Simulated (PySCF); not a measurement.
The calculation's input:

```
{"job": {"kind": "nmr", "xc": "PBE0", "basis": "pcSseg-1"}, "charge": 0, "multiplicity": 1}
N     -0.874667     1.255574     2.587804
C     -1.277593     0.541082     1.788156
Si    -1.947021    -0.633383     0.500253
C     -1.516806     0.042560    -1.226926
C     -0.094319     0.594496    -1.216023
N      0.761076    -0.281845    -0.448652
Si     2.232121     0.258974     0.286816
O      2.798454    -0.951544     1.209037
H     -1.374033    -1.951258     0.785509
H     -3.404479    -0.644611     0.690276
H     -1.592110    -0.766791    -1.956289
H     -2.215071     0.816694    -1.545816
H     -0.081410     1.569014    -0.723402
H      0.277049     0.736784    -2.242171
H      0.794322    -1.202765    -0.866394
H      1.863603     1.446671     1.047993
H      3.359836     0.458654    -0.621218
H      2.282289    -1.281989     1.939390
```

Run with:

```sh
OMP_NUM_THREADS=1 python probes_run.py task.json out
```

Geometry: GFN2-xTB.

Theory: PBE0/pcSseg-1, SCF density, gas phase, non-relativistic (PySCF).

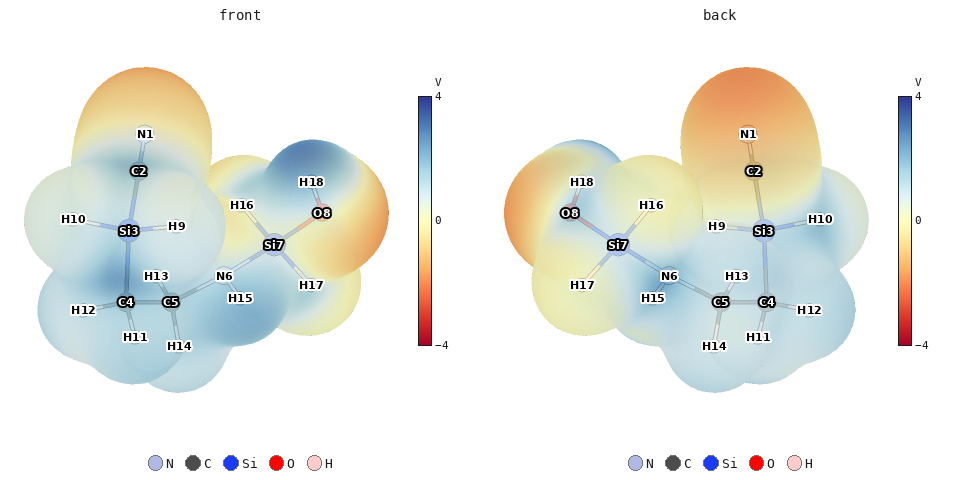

C$_{3}$H$_{10}$N$_{2}$OSi$_{2}$ (SMILES N#C[SiH2]CCN[SiH2]O). The molecular electrostatic potential painted on the density surface at 0.004 e/bohr³, seen from the front and from behind; red is negative and blue positive.

Which sites attract a positive test charge, and which a negative one?

Answer. A positive charge is drawn to the negative regions and a negative charge to the positive ones. The most negative region (about −2.0 V, or −46 kcal/mol for a unit charge) lies over N1, the most positive (about +2.9 V, or +67 kcal/mol for a unit charge) over H18. N1 is a likely acceptor of a hydrogen bond.

Timing: the PBE0/pcSseg-1 NMR shielding run behind this (18 atoms in its input) took 44 s on one thread of Arm Neoverse V2, with a peak memory of 0.9 GiB. The host was shared with other jobs, which can slow a run.
